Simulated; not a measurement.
# 2H-MoTe2 bilayer (2H stacking) in a perpendicular field

What dipole does a perpendicular field induce in the 2H-MoTe2 bilayer (2H stacking), and does the gap follow? A positive field points along +c.

Calculated with an electronic-structure code; plane-wave DFT, PBE-D3(BJ), built-in PAW.

## 1. The structure

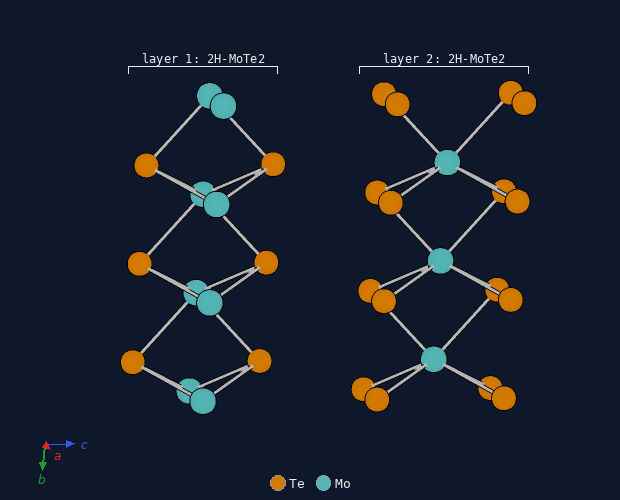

Start, viewed from the side, with the c axis across the page; tellurium orange, molybdenum teal. 1×3×1 cells are drawn. Bonds to atoms that aren't drawn are left out. Some periodic images of atoms are drawn too.

The cell holds 6 atoms: 4 Te and 2 Mo. Cell: a = 3.550 Å, b = 3.550 Å, c = 52.648 Å, α = 90.0°, β = 90.0°, γ = 120.0°. Regions: layer 1: 2H-MoTe2, 3 atoms (2 Te and 1 Mo); layer 2: 2H-MoTe2, 3 atoms (2 Te and 1 Mo). Vacuum lies along c.

## 2. Relaxation

The starting cell is a guess, so the in-plane lattice and the atoms are relaxed first, with the slab cut off from its images along the normal.

File input.yaml:

```yaml
crystal:
  lattice:
    - [3.55, 0.0, 0.0]
    - [-1.775, 3.0743901834, 0.0]
    - [0.0, 0.0, 52.6482052597]
  atoms:
    - { symbol: Te, position: [0.3333333333, 0.6666666667, 0.3969745958] }
    - { symbol: Mo, position: [0.0, 0.0, 0.432817248] }
    - { symbol: Te, position: [0.3333333333, 0.6666666667, 0.4686599003] }
    - { symbol: Te, position: [0.0, 0.0, 0.5313400997] }
    - { symbol: Mo, position: [0.3333333333, 0.6666666667, 0.567182752] }
    - { symbol: Te, position: [0.0, 0.0, 0.6030254042] }
  periodic: [true, true, false]
kpoints:
  mp_grid: { grid: [12, 12, 1] }
hamiltonian:
  xc: pbe
  dispersion: d3bj
scf:
  occupations: { method: fermi_dirac, width: 0.05 }
  convergence: { dr2_threshold: 1.0e-09 }
relax:
  f_tol: 0.004
  max_steps: 90
  cell: {}
output:
  write_potential: true
  write_density: true
  volumetric_format: npy
```

On the command line:

```sh
$ dft run input.yaml --threads 4 --pin off --max-ram 8192MiB --backend cpu --events-out ev --progress --plain --runs-dir out
```

Numbers of over 12 decimals in the logs are rounded to 6 here.

Output:

```text
Warning: relax.cell: scf.convergence.dr2_threshold = 1e-9 eV is looser than the 1.38042845272e-10 eV advised for a relaxation that steers and ends on the stress (1e-10 eV for each atom of the cell: 6, times the square of relax.cell.stress_2d_tol = 0.05 N/m over 20.8 Å (the atoms' height at the walk's start and 5 Å past either face), 2.398e-2 GPa, over a crystal's default 0.05). What an SCF threshold leaves in a stress goes as its square root, and in the free energy as the threshold itself, and one threshold admits the most on a small cell: [figures from the program's tests cut] Set scf.convergence.dr2_threshold to 1.38042845272e-10 eV or tighter. [rest of the remark cut]
Engine: dft, x86_64-unknown-linux-gnu
Pseudopotentials: kind: paw
Pseudopotential: Te, paw, valence charge 16, recommended cutoff 420 eV (normal), Te.paw
Pseudopotential: Mo, paw, valence charge 14, recommended cutoff 420 eV (normal), Mo.paw
Functional definition: PBE
  parameter kappa = 0.804
  parameter beta = 0.066725
  exchange = pbe_x(kappa = kappa, mu = beta*pi^2/3)
  correlation = pbe_c(beta = beta)
Crystal: 6 atoms, lattice volume = 574.607 Å³
Basis set: ecut = 420 eV, 11101 PW (Γ), exchange–correlation on 48×48×720 points (8 copies of the dense FFT grid, shifted against one another)
Bands: 56, of which v1, the nominal top of the filled ones, is band 46 counted from 1 (45 counted from 0)
Symmetry: 12 space group operations
Space group: P-3m1 (ITA 164), of the structure as read, at distance tolerance 8.3e-5 Å
k-points: 19 of 144
Non-local potential: Te, projectors of the file, l = 0: 2, l = 1: 2, l = 2: 2, l = 3: 2
Non-local potential: Mo, projectors of the file, l = 0: 3, l = 1: 2, l = 2: 2, l = 3: 1
PAW form: soft (Blöchl's): semilocal exchange-correlation on the pseudo side does not see the compensation charge
PAW one-centre angular grid: Te, 590 points (default); XC on 64 Gauss nodes
PAW one-centre angular grid: Mo, 590 points (default); XC on 64 Gauss nodes
Initial density: superposition of atomic densities (neutral atoms: chi_scale 0, normalization atom), corrected by the library's trained network
Initial wavefunctions: pseudopotential atomic-orbital guess
Functional: x = pbe(κ = 0.804, μ = 0.219515), c = pbe(β = 0.066725)
SCF iter   1: F=—  HF=-37835.984230 eV  |F-HF|=—  |Δ(HF+E_count)|=         —  Δρ=2.50e-3  dr2=1.33e-1  ethr=1.77e-3  ⟨swp⟩=17.7  Hψ=6878  notcnv=0  defer=1
preconditioner: auto → Resta (q_TF=auto, 2.010 Å⁻¹)  ε∞=2.8  [insulator: Δε(μ)=0.865 eV  Ē_g=7.004 eV  σ=0.050 eV  W_gap=1.00  n_scr=32 (ndim 8)  ℏωp=9.3 eV  f_vac=0.718  D(μ)=0.00/eV (n_scr^D=0)  ε∞_Penn≈2.8  vacuum switching on, ρ_ref=3.6e-3 e/Å³]
SCF iter   2: F=—  HF=-37836.014911 eV  |F-HF|=—  |Δ(HF+E_count)|=   3.07e-2  Δρ=2.28e-3  dr2=3.74e-1  ethr=1.44e-4  ⟨swp⟩=4.2  Hψ=2363  notcnv=0  defer=35
SCF iter   3: F=—  HF=-37835.990060 eV  |F-HF|=—  |Δ(HF+E_count)|=   2.49e-2  Δρ=1.03e-3  dr2=4.62e-3  ethr=1.44e-4  ⟨swp⟩=3.8  Hψ=1665  notcnv=0  defer=35
SCF iter   4: F=—  HF=-37835.992834 eV  |F-HF|=—  |Δ(HF+E_count)|=   2.77e-3  Δρ=1.21e-4  dr2=1.26e-4  ethr=5.02e-6  ⟨swp⟩=3.3  Hψ=1679  notcnv=0  defer=35
SCF iter   5: F=—  HF=-37835.992833 eV  |F-HF|=—  |Δ(HF+E_count)|=   1.02e-6  Δρ=7.16e-5  dr2=6.26e-5  ethr=1.37e-7  ⟨swp⟩=4.4  Hψ=2571  notcnv=0  defer=35
SCF iter   6: F=—  HF=-37835.992843 eV  |F-HF|=—  |Δ(HF+E_count)|=   9.93e-6  Δρ=7.18e-5  dr2=1.06e-4  ethr=6.81e-8  ⟨swp⟩=2.9  Hψ=1535  notcnv=0  defer=35
SCF iter   7: F=—  HF=-37835.992845 eV  |F-HF|=—  |Δ(HF+E_count)|=   2.24e-6  Δρ=9.86e-6  dr2=1.15e-6  ethr=6.81e-8  ⟨swp⟩=2.8  Hψ=1499  notcnv=0  defer=35
SCF iter   8: F=—  HF=-37835.992906 eV  |F-HF|=—  |Δ(HF+E_count)|=   6.06e-5  Δρ=3.95e-6  dr2=1.33e-7  ethr=1.24e-9  ⟨swp⟩=3.8  Hψ=2203  notcnv=0  defer=35
SCF iter   9: F=—  HF=-37835.992906 eV  |F-HF|=—  |Δ(HF+E_count)|=   5.68e-8  Δρ=8.62e-7  dr2=7.62e-9  ethr=1.45e-10  ⟨swp⟩=2.9  Hψ=2036  notcnv=0  defer=35
SCF iter  10: F=-37835.992906 eV  HF=-37835.992906 eV  |F-HF|=2.10e-9  |Δ(HF+E_count)|=   3.46e-9  Δρ=2.92e-7  dr2=5.03e-10  ethr=1.09e-12  ⟨swp⟩=13.3  Hψ=8074  notcnv=0
SCF 1 converged in 10 iterations: F = -37835.992906 eV  dr2 = 5.03e-10
  greatest PAW one-centre occupation: 0.998 electrons in one spin orbital (limit 2), on the Mo atom at site 4 (counted from 0), in its partial waves of l = 0
relax step   1: F+E_penalty+E_count = -37835.99290582 eV  Δ(F+E_penalty+E_count) = +0.000e0 eV  max|allowed force component| = 1.077e0 eV/Å  Δτ_max = 0.0000 Å  P = -6.957 N/m  Ω = 574.607 Å³  fix = [c, alpha, beta]  reactions: c -0.000 N/m  (10 SCF iters, accepted)
Crystal: 6 atoms, lattice volume = 562.370 Å³
Basis set: ecut = 420 eV, 10969 PW (Γ), exchange–correlation on 48×48×720 points (8 copies of the dense FFT grid, shifted against one another)
Initial density: handed on by an earlier stage of this run
Initial wavefunctions: those handed on with the density
iter 1 solved again at ethr=6.04e-4 eV; its pass at ethr=3.10e-3 eV (dr2=5.56e-1 eV) is discarded
SCF iter   1: F=—  HF=-37835.915104 eV  |F-HF|=—  |Δ(HF+E_count)|=         —  Δρ=7.34e-3  dr2=5.62e-1  ethr=6.04e-4  ⟨swp⟩=2.5  Hψ=7643  notcnv=0
preconditioner: auto → Resta (q_TF=auto, 2.018 Å⁻¹)  ε∞=2.5  [insulator: Δε(μ)=0.696 eV  Ē_g=7.551 eV  σ=0.050 eV  W_gap=1.00  n_scr=32 (ndim 8)  ℏωp=9.4 eV  f_vac=0.725  D(μ)=0.00/eV (n_scr^D=0)  ε∞_Penn≈2.5  vacuum switching on, ρ_ref=4.1e-3 e/Å³]
SCF iter   2: F=—  HF=-37835.928750 eV  |F-HF|=—  |Δ(HF+E_count)|=   1.36e-2  Δρ=6.67e-3  dr2=7.34e-1  ethr=6.04e-4  ⟨swp⟩=4.3  Hψ=1927  notcnv=0
SCF iter   3: F=—  HF=-37835.839743 eV  |F-HF|=—  |Δ(HF+E_count)|=   8.90e-2  Δρ=2.32e-3  dr2=2.26e-2  ethr=6.04e-4  ⟨swp⟩=3.4  Hψ=1868  notcnv=0  defer=33
SCF iter   4: F=—  HF=-37835.835850 eV  |F-HF|=—  |Δ(HF+E_count)|=   3.89e-3  Δρ=3.83e-4  dr2=4.49e-4  ethr=2.46e-5  ⟨swp⟩=3.6  Hψ=1915  notcnv=0  defer=39
SCF iter   5: F=—  HF=-37835.835966 eV  |F-HF|=—  |Δ(HF+E_count)|=   1.16e-4  Δρ=9.61e-5  dr2=9.76e-5  ethr=4.88e-7  ⟨swp⟩=3.4  Hψ=2218  notcnv=0  defer=39
SCF iter   6: F=—  HF=-37835.836046 eV  |F-HF|=—  |Δ(HF+E_count)|=   7.94e-5  Δρ=6.86e-5  dr2=4.42e-4  ethr=1.06e-7  ⟨swp⟩=4.2  Hψ=2380  notcnv=0  defer=39
SCF iter   7: F=—  HF=-37835.836017 eV  |F-HF|=—  |Δ(HF+E_count)|=   2.82e-5  Δρ=1.86e-5  dr2=4.20e-6  ethr=1.06e-7  ⟨swp⟩=3.0  Hψ=1457  notcnv=0  defer=39
SCF iter   8: F=—  HF=-37835.836075 eV  |F-HF|=—  |Δ(HF+E_count)|=   5.81e-5  Δρ=4.58e-6  dr2=1.91e-7  ethr=4.57e-9  ⟨swp⟩=4.4  Hψ=2533  notcnv=0  defer=39
[...]
SCF iter   8: F=—  HF=-37836.208441 eV  |F-HF|=—  |Δ(HF+E_count)|=   1.28e-4  Δρ=4.69e-6  dr2=2.98e-7  ethr=3.88e-9  ⟨swp⟩=3.5  Hψ=2216  notcnv=0  defer=18
SCF iter   9: F=—  HF=-37836.208441 eV  |F-HF|=—  |Δ(HF+E_count)|=   1.14e-7  Δρ=1.82e-6  dr2=3.58e-8  ethr=3.24e-10  ⟨swp⟩=3.1  Hψ=1781  notcnv=0  defer=18
SCF iter  10: F=—  HF=-37836.208441 eV  |F-HF|=—  |Δ(HF+E_count)|=   1.32e-8  Δρ=2.93e-7  dr2=1.85e-9  ethr=3.90e-11  ⟨swp⟩=3.5  Hψ=2068  notcnv=0  defer=18
SCF iter  11: F=-37836.208441 eV  HF=-37836.208441 eV  |F-HF|=5.82e-10  |Δ(HF+E_count)|=   1.56e-9  Δρ=7.08e-8  dr2=3.88e-11  ethr=1.09e-12  ⟨swp⟩=12.5  Hψ=7589  notcnv=0
SCF 3 converged in 11 iterations: F = -37836.208441 eV  dr2 = 3.88e-11
relax step   3: F+E_penalty+E_count = -37836.20844087 eV  Δ(F+E_penalty+E_count) = -2.155e-1 eV  max|allowed force component| = 2.394e-1 eV/Å  Δτ_max = 0.0946 Å  P = -1.290 N/m  Ω = 560.079 Å³  energy of the carried Pulay correction = +7.109e-4 eV  fix = [c, alpha, beta]  reactions: c -0.000 N/m  (11 SCF iters, accepted)
[...]
relax step   4: F+E_penalty+E_count = -37836.22154514 eV  Δ(F+E_penalty+E_count) = -1.310e-2 eV  max|allowed force component| = 1.520e-2 eV/Å  Δτ_max = 0.0965 Å  P = +0.160 N/m  Ω = 558.096 Å³  energy of the carried Pulay correction = +8.094e-4 eV  fix = [c, alpha, beta]  reactions: c +0.000 N/m  (11 SCF iters, accepted)
[...]
relax step   5: F+E_penalty+E_count = -37836.22160761 eV  Δ(F+E_penalty+E_count) = -6.247e-5 eV  max|allowed force component| = 1.388e-2 eV/Å  Δτ_max = 0.0024 Å  P = +0.035 N/m  Ω = 558.726 Å³  energy of the carried Pulay correction = +7.780e-4 eV  fix = [c, alpha, beta]  reactions: c +0.000 N/m  (8 SCF iters, accepted)
[...]
relax step   6: F+E_penalty+E_count = -37836.22165692 eV  Δ(F+E_penalty+E_count) = -4.931e-5 eV  max|allowed force component| = 1.244e-2 eV/Å  Δτ_max = 0.0122 Å  P = +0.074 N/m  Ω = 558.443 Å³  energy of the carried Pulay correction = +7.921e-4 eV  fix = [c, alpha, beta]  reactions: c +0.000 N/m  (9 SCF iters, accepted)
[...]
relax step   7: F+E_penalty+E_count = -37836.22169221 eV  Δ(F+E_penalty+E_count) = -3.529e-5 eV  max|allowed force component| = 1.221e-3 eV/Å  Δτ_max = 0.0045 Å  P = +0.005 N/m  Ω = 558.633 Å³  energy of the carried Pulay correction = +7.827e-4 eV  fix = [c, alpha, beta]  reactions: c +0.000 N/m  (9 SCF iters, accepted)
Initial wavefunctions: pseudopotential atomic-orbital guess (no wavefunctions were taken with the density)
iter 1 solved again at ethr=4.16e-8 eV; its pass at ethr=3.10e-3 eV (dr2=3.82e-5 eV) is discarded
SCF iter   1: F=—  HF=-37836.220858 eV  |F-HF|=—  |Δ(HF+E_count)|=         —  Δρ=1.96e-5  dr2=2.99e-7  ethr=4.16e-8  ⟨swp⟩=7.7  Hψ=12215  notcnv=0
SCF iter   2: F=—  HF=-37836.220865 eV  |F-HF|=—  |Δ(HF+E_count)|=   6.60e-6  Δρ=9.70e-6  dr2=7.37e-8  ethr=3.25e-10  ⟨swp⟩=4.3  Hψ=2917  notcnv=0
SCF iter   3: F=—  HF=-37836.220865 eV  |F-HF|=—  |Δ(HF+E_count)|=   1.23e-7  Δρ=2.17e-6  dr2=5.51e-8  ethr=8.01e-11  ⟨swp⟩=2.6  Hψ=2099  notcnv=0
SCF iter   4: F=—  HF=-37836.220865 eV  |F-HF|=—  |Δ(HF+E_count)|=  1.89e-10  Δρ=1.34e-6  dr2=3.93e-8  ethr=5.99e-11  ⟨swp⟩=3.0  Hψ=1668  notcnv=0
SCF iter   5: F=—  HF=-37836.220865 eV  |F-HF|=—  |Δ(HF+E_count)|=  6.04e-10  Δρ=6.30e-7  dr2=6.65e-9  ethr=4.27e-11  ⟨swp⟩=1.8  Hψ=1262  notcnv=0
SCF iter   6: F=-37836.220865 eV  HF=-37836.220865 eV  |F-HF|=4.66e-10  |Δ(HF+E_count)|=   1.08e-9  Δρ=1.55e-7  dr2=6.53e-10  ethr=1.09e-12  ⟨swp⟩=16.4  Hψ=8944  notcnv=0
SCF 8 converged in 6 iterations: F = -37836.220865 eV  dr2 = 6.53e-10
relax step   8: F+E_penalty+E_count = -37836.22086497 eV  Δ(F+E_penalty+E_count) = +8.272e-4 eV  max|allowed force component| = 1.211e-3 eV/Å  Δτ_max = 0.0000 Å  P = +0.008 N/m  Ω = 558.633 Å³  fix = [c, alpha, beta]  reactions: c +0.000 N/m  stress off target by 7.62e-3 N/m on what of the cell is left free  SCF on the basis re-selected at this cell (its energy is not comparable with the rows above)  (6 SCF iters)
basis re-selected at this cell: Δ(F+E_penalty+E_count) = +8.272e-4 eV, ΔP = +0.003 N/m vs the last step (what re-selecting the basis moved, of the pressure what is left beyond the Pulay correction that the steps carried, after the strain that the cell walked since its last selection, with what the two solves' SCF thresholds leave and, on support functions, any second-order correction that the steps lacked; it is no m [...]
WARN: The output density's exchange-correlation potential varies sharply where the density is thin. Do not read a vacuum level from v_tot or v_xc, or from such a field of the output density. On a cell that repeats whose density bears no net charge and no dipole along the vacuum's axis use v_es (v_loc + v_h of the components); under efield.dipole_correction with no amplitude use v_es + v_field, which holds any externa [...]
SCF converged after 6 iterations
Free energy (F): -37836.220865 eV
Harris-Foulkes:  -37836.220865 eV  (|F-HF|=4.66e-10)
Internal energy: -37836.220847 eV  (E = F + TS)
E sigma→0 (E₀):  -37836.220856 eV
Entropy (-TS):   -0.000018 eV (-0.003 meV/atom)
Fermi energy:    -4.260996 eV
--- Per-component energies (eV) ---
  E_band       = -2721.611988
  E_kinetic    = 1609.654476
  E_local      = -642629.727453  (includes V_loc(G=0)·N_el)
  E_nonlocal   = -952.650054
  E_hartree    = 320969.373658
  E_xc         = -865.985269
  E_vxc        = -877.196821  (∫ρ·V_xc dr)
  E_paw        = -25053.964067  (= ΣΔE_a)
  E_vpaw       = -1810.427849  (= ΣTr[D̂ρ^β])
  E_aug_tail   = -0.000605  (compensation charges beyond the density's cutoff)
  E_ewald      = 309089.925286
  E_disp       = -2.846820  (pairwise vdW)
  E_smearing   = -0.000018  (= −TS)
  E_closure    = 0.000000  (closes the sum)
  Σ components = -37836.220865   (vs F -37836.220865, Δ=0.00e0)
--- Forces (eV/Å), atoms counted from 1 ---
  atom   1  Te    -0.00000000    -0.00000000     0.00084829
  atom   2  Mo     0.00000000     0.00000000    -0.00121057
  atom   3  Te     0.00000000    -0.00000000     0.00052061
  atom   4  Te     0.00000000     0.00000000    -0.00052061
  atom   5  Mo     0.00000000    -0.00000000     0.00121057
  atom   6  Te     0.00000000     0.00000000    -0.00084829
  max |Σ_I F_I| component: 4.63e-18 eV/Å
--- 2D stress c σ (N/m, compression-positive) ---
        0.007619      -0.000000       0.000000
        0.000000       0.007619       0.000000
        0.000000       0.000000       0.000000
  P = ½ c Tr σ = 0.0076 N/m
--- Band table (eV; the first three rows and the last of 19) ---
  k-point 0: bands = [... 42 lower, -5.6367, -5.6367, -5.5491, -4.6681, -1.7236, -1.7236, -1.6043, -1.6043, ... 6 higher]
  k-point 1: bands = [... 42 lower, -5.6892, -5.5509, -5.4942, -4.7099, -2.1053, -2.0184, -1.9356, -1.8535, ... 6 higher]
  k-point 2: bands = [... 42 lower, -5.8536, -5.5823, -5.5242, -5.0484, -2.8374, -2.7198, -2.5726, -2.4092, ... 6 higher]
  k-point 18: bands = [... 42 lower, -6.6143, -6.6143, -4.9315, -4.7714, -3.6301, -3.6301, -3.3494, -2.7578, ... 6 higher]
  the weakly bound empty levels are not read free of the cell's end (no_gap_told)
--- Relaxed structure (7 steps of the walk, 6 accepted, 1 SCFs on fresh bases) ---
  F+E_penalty+E_count = -37836.22086497 eV   max|allowed force component| = 1.211e-3 eV/Å   (the final SCF, on the basis selected at the relaxed cell)
  cell:  # Å, volume = 558.6330 Å³
    - [3.500307, 0, 0]
    - [-1.750154, 3.031355, 0]
    - [0, 0, 52.6482052597]
  atoms:
    - { symbol: Te, position: [0.333333, 0.666667, 0.400425] }
    - { symbol: Mo, position: [1.2721611922308102e-17, -5.0885221963063406e-17, 0.434925] }
    - { symbol: Te, position: [0.333333, 0.666667, 0.469459] }
    - { symbol: Te, position: [7.93570157581612e-18, -5.0885221963063406e-17, 0.530541] }
    - { symbol: Mo, position: [0.333333, 0.666667, 0.565075] }
    - { symbol: Te, position: [3.5715244044758325e-18, -5.0885221963063406e-17, 0.599575] }
```

It took 3.5 min on 4 threads of Intel Xeon at 2.50GHz (Skylake/Cascade Lake), shared host; peak memory 1.4 GiB.

Step by step:

```tsv
step	energy less that of the first step (eV)	largest force component (eV/Å)	volume (Å³)
1	0.0000	1.0774	574.61
2	0.1568	1.7662	562.37
3	-0.2155	0.2394	560.08
4	-0.2286	0.0152	558.10
5	-0.2287	0.0139	558.73
6	-0.2288	0.0124	558.44
7	-0.2288	0.0012	558.63
8*	-0.2280	0.0012	558.63
```

Relaxation steps marked * repeat the geometry before them on a plane-wave basis chosen anew for their cell, so energy and pressure can jump there. Relaxation step 2 was tried and not accepted.

Forces are held to the 12 operations that the run works with; a distortion that breaks them can't arise in this run.

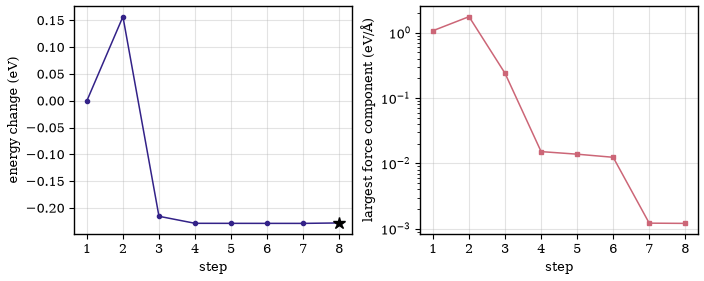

Energy and largest force along the relaxation. Stars mark steps on a basis chosen anew.

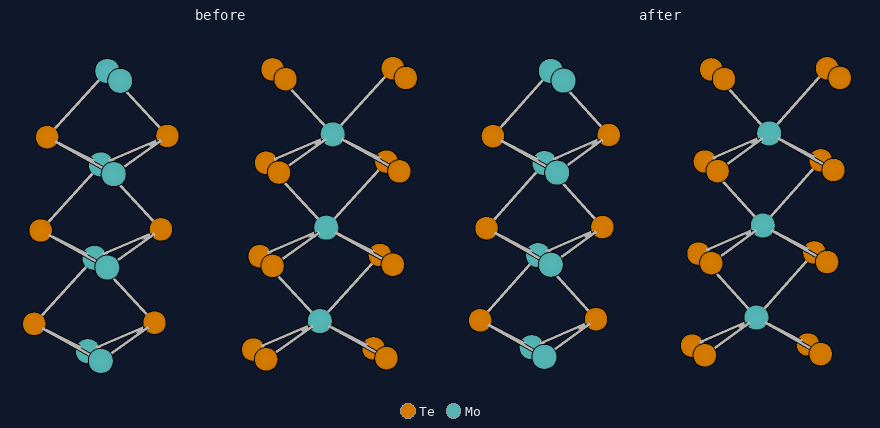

The structure before and after the relaxation, drawn at the same scale. Bonds to atoms that aren't drawn are left out.

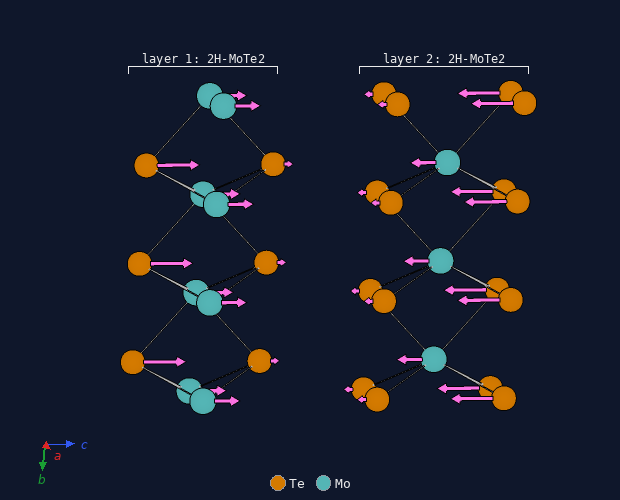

Displacements in the relaxation, exaggerated, measured against the changing cell; the longest in the cell stands for 0.18 Å. Bonds to atoms that aren't drawn are left out. 1×3×1 cells are drawn. Some periodic images of atoms are drawn too.

```tsv
cell as run	before	after	change
a (Å)	3.550	3.500	-1.4 %
b (Å)	3.550	3.500	-1.4 %
```

The atoms that moved most (Å, along periodic axes as changes of fractional coordinates times the final cell, across vacuum about the mean position):

```tsv
atom	dx	dy	dz	length
Te6	0.000	0.000	-0.182	0.182
Te1	0.000	0.000	0.182	0.182
Mo2	0.000	0.000	0.111	0.111
Mo5	0.000	0.000	-0.111	0.111
Te4	0.000	0.000	-0.042	0.042
Te3	0.000	0.000	0.042	0.042
```

Final coordinates:

```xyz
6
Lattice="3.5003 0.0000 0.0000 -1.7502 3.0314 0.0000 0.0000 0.0000 52.6482" Properties=species:S:1:pos:R:3
Te    0.0000    2.0209   21.0816
Mo    0.0000    0.0000   22.8980
Te    0.0000    2.0209   24.7162
Te    0.0000    0.0000   27.9320
Mo    0.0000    2.0209   29.7502
Te    0.0000    0.0000   31.5666
```

The lattice constant a goes from 3.550 to 3.500 Å.

(Continued in part 2 of 2.)

[Logs are printed without paths, hosts, clocks, repeated set-up lines and the standing remarks that a program may print on its own settings, such as how far it seeks lower states.]

[Hosts, paths, dates, database ids (printed as entryN), source tags and the programs' standing remarks are cut or masked in the printed files.]

[Maps of the electrostatic potential energy from the program leave out the sawtooth potential of an applied field or a dipole correction, so their vacuum need not be flat; planar profiles and work functions include it.]
